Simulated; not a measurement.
# Ga2SbN: single-point calculation

The run: single-point calculation of Ga2SbN (R3m, 4 atoms in the cell). Method and program: DFT, PBEsol, plane waves, PAW, no spin polarisation.

The structure was built on a prototype by a generator; it need not be a known phase. The geometry comes from this level: r2SCAN. It belongs to a series of runs on one base structure; here: drawn settings.

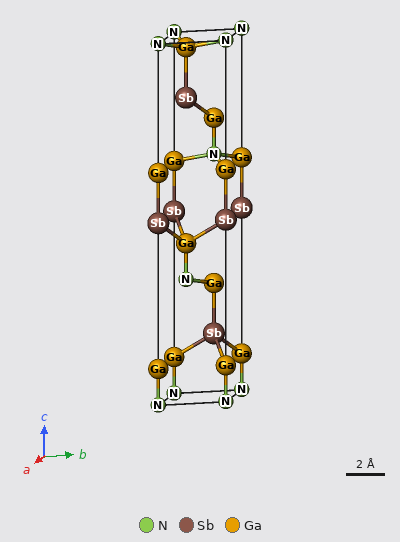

**Figure 1.** The input geometry (ball-and-stick view of the cell 3 times as large as that of the calculation, set on its symmetry axes, seen slightly off an axis). An atom can appear more than once, as a periodic image. Near neighbours in the periodic cell (some may lie outside the picture): N has 4 Ga at 1.93 to 2.20 Å; Sb has 4 Ga at 2.54 to 2.70 Å; Ga has 3 N at 2.20 Å and 1 Sb at 2.70 Å; Ga has 1 N at 1.93 Å and 3 Sb at 2.54 Å.

**Input file**
```yaml
crystal:
  lattice:
    - [1.8618282569, 1.0749270453, 6.4465825599]
    - [-1.8618282569, 1.0749270453, 6.4465825599]
    - [0.0, -2.1498540906, 6.4465825599]
  atoms:
    - { symbol: "N", position: [0.0012379445, 0.0012379445, 0.0012379445] }
    - { symbol: Sb, position: [0.5041039002, 0.5041039002, 0.5041039002] }
    - { symbol: Ga, position: [0.643657188, 0.643657188, 0.643657188] }
    - { symbol: Ga, position: [0.1010009673, 0.1010009673, 0.1010009673] }
kpoints:
  mp_grid: { grid: [8, 8, 8] }
hamiltonian:
  xc: pbesol
scf:
  occupations: { method: fermi_dirac, width: 0.02 }
output:
  optics:
    e_range: [0.5, 6]
    de: 0.05
    sigma: 0.4
    scissors: 0
    scheme: fermi_dirac
    drude_damping: 0.05
    bands: auto
    kdotp_interpolation: "off"
  write_density: true
  write_potential: true
  elf: true
  volumetric_format: npy
```

Machine: 4 threads of Intel Xeon (Granite Rapids), 32 GiB of memory available, shared host.

Launched with:
```bash
dft run input.yaml --threads 4 --pin off --max-ram 3686MiB --backend cpu --events-out ev --progress --plain --runs-dir out
```

**What the program printed**
```
basis.fft_grid_basis auto: the FFT boxes are laid along the combinations [[1, -1, 0], [0, 1, 0], [0, -1, 1]] of the cell's own vectors, 3.724, 6.796 and 3.724 Å long. The dense box has 25×48×25 points. Along the cell's own vectors, as sized, it would have 48×48×48, 3.69 times as many. Of the 6 symmetry operations that the crystal satisfies within crystal.symmetry.tolerance (time reversal apart; of a slab, those that keep its plane) the dense box along the cell's own vectors carries 6, and the one as laid loses 4 of those. basis.fft_grid_basis: typed keeps the cell's own vectors: state it where this run's energies or levels are differenced outside the engine with another run's, or held beside a run that keeps those vectors. Those combinations have planes normal to reciprocal vector 3, as the cell's own vectors have. Each planar average written beside output.write_density, output.write_potential has a row for each plane of the box: 25. The volumetric files lie along those combinations, not along the cell's own vectors: a cube or XSF file states them, and fields.json those of NumPy files.
Engine: dft, x86_64-unknown-linux-gnu
Pseudopotentials: kind: paw
Pseudopotential: N, paw, valence charge 5, recommended cutoff 420 eV (normal), N.paw
Pseudopotential: Sb, paw, valence charge 15, recommended cutoff 420 eV (normal), Sb.paw
Pseudopotential: Ga, paw, valence charge 13, recommended cutoff 420 eV (normal), Ga.paw
Functional definition: PBEsol
  exchange = pbesol_x
  correlation = pbesol_c
Crystal: 4 atoms, lattice volume = 77.410 Å³
Basis set: ecut = 420 eV, 1515 PW (Γ), FFT grids on a1−a2, a2, −a2+a3
Bands: 28, of which v1, the nominal top of the filled ones, is band 23 counted from 1 (22 counted from 0)
Symmetry: 6 space group operations
Space group: R3m (ITA 160), of the structure as read, at distance tolerance 4.3e-5 Å
k-points: 65 of 512 (time reversal used)
Non-local potential: N, projectors of the file, l = 0: 2, l = 1: 2, l = 2: 1
Non-local potential: Sb, projectors of the file, l = 0: 2, l = 1: 2, l = 2: 2, l = 3: 2
Non-local potential: Ga, projectors of the file, l = 0: 2, l = 1: 2, l = 2: 3, l = 3: 1
PAW form: soft (Blöchl's): semilocal exchange-correlation on the pseudo side does not see the compensation charge
PAW frozen core: N, regenerated for the run's functional, and the local potential with it (the file was generated under x = pbe(κ = 0.804, μ = 0.2195149727645171), c = pbe(β = 0.06672455060314922))
PAW frozen core: Sb, regenerated for the run's functional, and the local potential with it (the file was generated under x = pbe(κ = 0.804, μ = 0.2195149727645171), c = pbe(β = 0.06672455060314922))
PAW frozen core: Ga, regenerated for the run's functional, and the local potential with it (the file was generated under x = pbe(κ = 0.804, μ = 0.2195149727645171), c = pbe(β = 0.06672455060314922))
PAW one-centre angular grid: N, 110 points (default); XC on 64 Gauss nodes
PAW one-centre angular grid: Sb, 590 points (default); XC on 64 Gauss nodes
PAW one-centre angular grid: Ga, 590 points (default); XC on 64 Gauss nodes
Initial density: superposition of atomic densities (neutral atoms: chi_scale 0, normalization atom), corrected by the library's trained network
Initial wavefunctions: pseudopotential atomic-orbital guess
Functional: x = pbesol(κ = 0.804, μ = 0.12345679012345678), c = pbesol(β = 0.046)
SCF iter   1: F=—  HF=-14272.289736 eV  |F-HF|=—  |Δ(HF+E_count)|=         —  Δρ=1.19e-2  dr2=1.57e-1  ethr=1.77e-3  ⟨swp⟩=6.1  Hψ=8697  notcnv=0
preconditioner: auto → LDOS  [metal: Δε(μ)=0.027 eV  Ē_g=18.191 eV  σ=0.020 eV  W_gap=0.33  n_scr=22 (ndim 8)  ℏωp=28.6 eV  f_vac=0.024  D(μ)=1.38/eV (n_scr^D=2)  β→1.0]
SCF iter   2: F=—  HF=-14272.267299 eV  |F-HF|=—  |Δ(HF+E_count)|=   2.24e-2  Δρ=6.07e-3  dr2=2.91e-2  ethr=3.40e-4  ⟨swp⟩=2.2  Hψ=3532  notcnv=0  defer=51
SCF iter   3: F=—  HF=-14272.260810 eV  |F-HF|=—  |Δ(HF+E_count)|=   6.49e-3  Δρ=1.04e-3  dr2=5.05e-4  ethr=6.34e-5  ⟨swp⟩=2.0  Hψ=3216  notcnv=0  defer=51
SCF iter   4: F=—  HF=-14272.260425 eV  |F-HF|=—  |Δ(HF+E_count)|=   3.84e-4  Δρ=2.68e-4  dr2=5.48e-5  ethr=1.10e-6  ⟨swp⟩=2.0  Hψ=3131  notcnv=0  defer=51
SCF iter   5: F=—  HF=-14272.260408 eV  |F-HF|=—  |Δ(HF+E_count)|=   1.76e-5  Δρ=6.41e-5  dr2=5.65e-6  ethr=1.19e-7  ⟨swp⟩=2.0  Hψ=2887  notcnv=0  defer=51
SCF iter   6: F=—  HF=-14272.260405 eV  |F-HF|=—  |Δ(HF+E_count)|=   2.32e-6  Δρ=3.16e-5  dr2=1.24e-6  ethr=1.23e-8  ⟨swp⟩=2.0  Hψ=3262  notcnv=0  defer=51
SCF iter   7: F=—  HF=-14272.260409 eV  |F-HF|=—  |Δ(HF+E_count)|=   3.69e-6  Δρ=7.99e-6  dr2=1.51e-7  ethr=2.70e-9  ⟨swp⟩=2.0  Hψ=3263  notcnv=0  defer=51
SCF iter   8: F=—  HF=-14272.260409 eV  |F-HF|=—  |Δ(HF+E_count)|=   4.01e-8  Δρ=3.98e-6  dr2=9.42e-9  ethr=3.27e-10  ⟨swp⟩=2.0  Hψ=2921  notcnv=0  defer=51
SCF iter   9: F=—  HF=-14272.260409 eV  |F-HF|=—  |Δ(HF+E_count)|=   1.55e-9  Δρ=1.24e-6  dr2=1.53e-9  ethr=2.05e-11  ⟨swp⟩=2.0  Hψ=2937  notcnv=0  defer=51
SCF iter  10: F=—  HF=-14272.260409 eV  |F-HF|=—  |Δ(HF+E_count)|=  1.46e-11  Δρ=4.44e-7  dr2=1.22e-10  ethr=3.32e-12  ⟨swp⟩=2.0  Hψ=3264  notcnv=0  defer=51
SCF iter  11: F=-14272.260409 eV  HF=-14272.260409 eV  |F-HF|=3.64e-12  |Δ(HF+E_count)|=  2.55e-11  Δρ=9.77e-8  dr2=5.02e-12  ethr=1.00e-12  ⟨swp⟩=6.0  Hψ=6188  notcnv=0
SCF 1 converged in 11 iterations: F = -14272.260409 eV  dr2 = 5.02e-12
  greatest PAW one-centre occupation: 0.996 electrons in one spin orbital (limit 2), on the Sb atom at site 1 (counted from 0), in its partial waves of l = 2
```

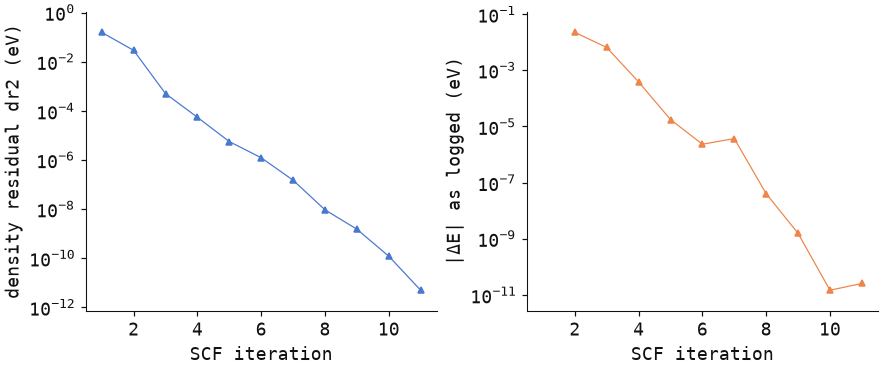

**Figure 2.** Convergence of the self-consistent field: density residual dr2 and size of the energy change against the SCF iteration. The residual falls at every step.

```
NSCF: frozen V_eff on 65 k-points
SCF converged after 11 iterations
Free energy (F): -14272.260409 eV
Harris-Foulkes:  -14272.260409 eV  (|F-HF|=3.64e-12)
Internal energy: -14272.257892 eV  (E = F + TS)
E sigma→0 (E₀):  -14272.259150 eV
Entropy (-TS):   -0.002517 eV (-0.629 meV/atom)
Fermi energy:    9.260744 eV
--- Per-component energies (eV) ---
  E_band       = -266.569020
  E_kinetic    = 565.430793
  E_local      = -5807.991348  (includes V_loc(G=0)·N_el)
  E_nonlocal   = 1264.612649
  E_hartree    = 2669.200337
  E_xc         = -332.707460
  E_vxc        = -287.150354  (∫ρ·V_xc dr)
  E_paw        = -8523.137717  (= ΣΔE_a)
  E_vpaw       = -1339.871208  (= ΣTr[D̂ρ^β])
  E_aug_tail   = -0.000159  (compensation charges beyond the density's cutoff)
  E_ewald      = -4109.750898
  E_core_change = 2.085911  (= ΣΔE_core)
  E_smearing   = -0.002517  (= −TS)
  E_closure    = 0.000000  (closes the sum)
  Σ components = -14272.260409   (vs F -14272.260409, Δ=0.00e0)
--- Band table (eV; the first three rows and the last of 65) ---
  k-point 0: bands = ["-19.5349", "-19.5349", "-19.5243", "-19.5000", "-19.5000", "-6.9397", "-6.2506", "-6.2506", "-6.2126", "-6.2013", "-6.2013", "-5.9052", "-5.9052", "-5.8080", "-5.8080", "-5.2430", "-2.4415", "1.7034", "6.3474", "6.3474", "6.7978", "7.4609", "10.5933", "10.5933", "12.8304", "13.9658", "13.9658", "14.0502"]
  k-point 1: bands = ["-19.5360", "-19.5329", "-19.5221", "-19.5008", "-19.4982", "-6.9288", "-6.2752", "-6.2470", "-6.2071", "-6.1965", "-6.1615", "-5.9150", "-5.8992", "-5.8168", "-5.8096", "-5.1568", "-2.2550", "1.8662", "5.1434", "6.1997", "7.2640", "7.9439", "9.0083", "10.0402", "12.6872", "13.4447", "13.9381", "14.3766"]
  k-point 2: bands = ["-19.5389", "-19.5294", "-19.5173", "-19.5016", "-19.4927", "-6.9113", "-6.2872", "-6.2416", "-6.2145", "-6.1812", "-6.0936", "-5.9408", "-5.8850", "-5.8340", "-5.8131", "-4.9141", "-1.7192", "2.2287", "3.9937", "5.8744", "6.3051", "6.8946", "9.1403", "9.3824", "11.8311", "12.7192", "13.7969", "14.8423"]
  k-point 64: bands = ["-19.5349", "-19.5349", "-19.5243", "-19.5000", "-19.5000", "-6.9337", "-6.2493", "-6.2493", "-6.2008", "-6.2008", "-6.1887", "-5.9069", "-5.9069", "-5.8085", "-5.8085", "-5.1842", "-2.8454", "3.6131", "4.0888", "6.3669", "6.3669", "8.5894", "10.4106", "10.4106", "11.9058", "13.7327", "14.1695", "14.1695"]
```

**File rho_z.tsv**
```
# z_ang	rho[e/angstrom^3]
# format = dft-planar-average/11
# lattice	1.861828257	1.074927045	6.446582560
# lattice	-1.861828257	1.074927045	6.446582560
# lattice	0.000000000	-2.149854091	6.446582560
# sites	4
# site	7	0.000000000	-0.000000000	0.023941534
# site	51	0.000000000	-0.000000000	9.749242234
# site	31	0.000000000	-0.000000000	12.448167608
# site	31	0.000000000	-0.000000000	1.953333223
0.000000	5.606870e-1
0.271824	7.559714e-1
0.543649	9.126771e-1
0.815473	8.913221e-1
1.087297	6.953425e-1
1.359122	4.734172e-1
1.630946	3.352998e-1
1.902770	2.862652e-1
2.174595	3.000811e-1
2.446419	3.661710e-1
2.718244	4.804560e-1
2.990068	6.203440e-1
3.261892	7.476985e-1
3.533717	8.459392e-1
3.805541	9.391035e-1
4.077365	1.028532e0
4.349190	1.026766e0
4.621014	8.619870e-1
4.892838	6.118171e-1
5.164663	4.136733e-1
5.436487	3.167327e-1
5.708311	2.940339e-1
5.980136	3.116409e-1
6.251960	3.532256e-1
6.523784	4.266982e-1
```

**File v_z.tsv**
```
# z_ang	v_es[eV]	v_tot[eV]
# format = dft-planar-average/11
# xc	pbesol
# density_cutoff_ev	1680
# datasets	N=:simpson_from_first_knot:soft:shift=-194789	Sb=:simpson_from_first_knot:soft:shift=-1269804	Ga=:simpson_from_first_knot:soft:shift=-1252651
# lattice	1.861828257	1.074927045	6.446582560
# lattice	-1.861828257	1.074927045	6.446582560
# lattice	0.000000000	-2.149854091	6.446582560
# sites	4
# site	7	0.000000000	-0.000000000	0.023941534
# site	51	0.000000000	-0.000000000	9.749242234
# site	31	0.000000000	-0.000000000	12.448167608
# site	31	0.000000000	-0.000000000	1.953333223
0.000000	5.097247e0	-4.869041e0
0.271824	5.191834e0	-4.775381e0
0.543649	5.540489e0	-4.383839e0
0.815473	6.035425e0	-3.806323e0
1.087297	6.478258e0	-3.253824e0
1.359122	6.666834e0	-2.947018e0
1.630946	6.520084e0	-2.996493e0
1.902770	6.176985e0	-3.300451e0
2.174595	5.837023e0	-3.687398e0
2.446419	5.471716e0	-4.181621e0
2.718244	4.993206e0	-4.843263e0
2.990068	4.451077e0	-5.601489e0
3.261892	3.992710e0	-6.278049e0
3.533717	3.706285e0	-6.733168e0
3.805541	3.609018e0	-6.915957e0
4.077365	3.706928e0	-6.815119e0
4.349190	3.994143e0	-6.446916e0
4.621014	4.457961e0	-5.848653e0
4.892838	5.066294e0	-5.085498e0
5.164663	5.736324e0	-4.275816e0
5.436487	6.204982e0	-3.704796e0
5.708311	6.261118e0	-3.590922e0
5.980136	5.990006e0	-3.856027e0
6.251960	5.605849e0	-4.276805e0
6.523784	5.268383e0	-4.663410e0
```

**File optics_head.txt**
```
# E[eV]	eps2_interband_xx	eps2_interband_yy	eps2_interband_zz	eps2_interband_xy	eps2_interband_xz	eps2_interband_yz	eps1_interband_xx	eps1_interband_yy	eps1_interband_zz	eps1_interband_xy	eps1_interband_xz	eps1_interband_yz	eps2_xx	eps2_yy	eps2_zz	eps2_xy	eps2_xz	eps2_yz	eps1_xx	eps1_yy	eps1_zz	eps1
# format = dft-optics/6
# intraband_term = drude
# n_periodic_directions = 3
# eps1_interband_at_0(xx yy zz xy xz yz) = 30.064779 30.064779 13.852404 0.000000 -0.000000 -0.000000
# eps1_interband_at_0_completed(xx yy zz) = 30.093364 30.093364 13.880771
# k_sum = mesh_points (output.optics.kdotp_interpolation: off)
# f_sum_interband_n_eff(xx yy zz) = 32.006247 32.006247 32.609780
# f_sum_interband_n_eff_momentum_only(xx yy zz) = 17.937157 17.937157 18.418078
# fermi_ev = 9.260744
# fermi_mp_grid = 8 8 8
# fermi_mp_shift = 0 0 0
# occupation_method = fermi_dirac
# smearing_width_ev = 2e-2
# intraband_participation_number = 46.880174 of 512 mesh points
# intraband_mesh_spread = 1.904708
# drude_damping_ev = 5e-2
# drude_plasma_energy_squared_ev2(xx yy zz xy xz yz) = 18.470861 18.470861 14.985941 0.000000 -0.000000 -0.000000
# drude_plasma_energy_ev(xx yy zz) = 4.297774 4.297774 3.871168
# intraband_mesh_error_estimate(xx yy zz lowest highest) = -0.002002 -0.002002 +1.187802 -0.002002 +1.187802
# f_sum_intraband_n_eff(xx yy zz) = 1.036984 1.036984 0.841335
# unresolved_interband_energy_squared_ev2(xx yy zz xy xz yz) = 0.000000 0.000000 0.000000 0.000000 0.000000 0.000000
# f_sum_unresolved_interband_n_eff(xx yy zz) = 0.000000 0.000000 0.000000
# f_sum_n_eff(xx yy zz) = 33.043231 33.043231 33.451115 of n_electrons = 46.000000
# loss_f_sum_n_eff(xx yy zz) = 33.042853 33.042853 33.450808
# perfect_screening_sum(xx yy zz) = 1.000000 1.000000 1.000000
# perfect_screening_sum_on_rows(xx yy zz) = 1.000000 1.000000 0.999999
# perfect_screening_limit(xx yy zz) = 1.000000 1.000000 1.000000
# the maxima of the summed bands' own loss function (the loss_summed_bands columns) are measured between the rows too: peak_sampling_summed_bands says what part of their heights the rows count for, and missed_extrema_summed_bands lists those of which they count for under four fifths, the half width
# peak_sampling_summed_bands_xx(least_part_sampled least_sampled_at_ev n_extrema n_missed) = 9.999974e-1 1.6985978196143316 1 0
# peak_sampling_summed_bands_yy(least_part_sampled least_sampled_at_ev n_extrema n_missed) = 9.999974e-1 1.6985978196143348 1 0
# peak_sampling_summed_bands_zz(least_part_sampled least_sampled_at_ev n_extrema n_missed) = 9.322786e-1 1.0239101737735326 1 0
# peak_sampling_completed and missed_extrema_completed say the same of the loss function that is bounded in the bands left out (the loss_completed columns), of its maxima between two points that are bounded alone
# peak_sampling_completed_xx(least_part_sampled least_sampled_at_ev n_extrema n_missed) = 9.999860e-1 1.6967458429179494 1 0
# peak_sampling_completed_yy(least_part_sampled least_sampled_at_ev n_extrema n_missed) = 9.999860e-1 1.6967458429179454 1 0
# peak_sampling_completed_zz(least_part_sampled least_sampled_at_ev n_extrema n_missed) = 9.371153e-1 1.022951154782874 1 0
# n_bands = 112
# n_bands_set_by = photon_energy
# the loss_summed_bands columns' heights are not shown to be converged in n_bands (drawn for output.optics.bands)
# valid_up_to_ev = 48.663479
# evaluated_top_ev = 92.550000
# all_electron_strengths = true
# band_completion = completed
# the eps1, eps2 and loss_summed_bands columns, and eps_inf_summed_bands or eps1_interband_at_0, are the summed bands' own on every row. eps_inf is eps_inf_completed where that is given along all three axes. loss_summed_bands is the loss function of that eps1 and eps2 (beside carriers the total's).
# response = whole
# tolerance = 0.01
# method = lanczos_chains
# lanczos_steps = 4
# chains_run = together
# ended_by = wanted_rows_settled
# boundable_up_to_ev = 49.712583
# wanted_up_to_ev = 37.331553
# the run works to bound the rows up to wanted_up_to_ev and no higher ones, so that a peak of the completed columns over that energy may read nan with no warning: a higher spectra_wanted_up_to under output.optics.bands (a deck at auto types it in the place of auto) has the run work for it too
# bound_at_0(xx yy zz) = bounded bounded bounded
# rows_by_bound_xx(bounded bounds_too_wide limited_by_band_error limited_by_mesh_spread above_boundable_range not_finite) = 111 0 0 0 0 0
# rows_by_bound_yy(bounded bounds_too_wide limited_by_band_error limited_by_mesh_spread above_boundable_range not_finite) = 111 0 0 0 0 0
# rows_by_bound_zz(bounded bounds_too_wide limited_by_band_error limited_by_mesh_spread above_boundable_range not_finite) = 111 0 0 0 0 0
# bounded_ranges_ev_xx = 0.500000-6.000000
# bounded_ranges_ev_yy = 0.500000-6.000000
# bounded_ranges_ev_zz = 0.500000-6.000000
```

**Summary**

- outcome: converged
- space group (tolerance 0.01 Å): R3m (160)
- electrons treated: 46
- free energy: −14272.2604 eV
- Fermi energy: 9.261 eV
- band gap: none (metallic)
- wall time: 22 s (CPU time 81 s)
- peak memory: 0.82 GiB

**Notes**

Settings chosen away from the usual ones: drawn settings. The program warns: the optical spectrum is taken on partly filled bands.
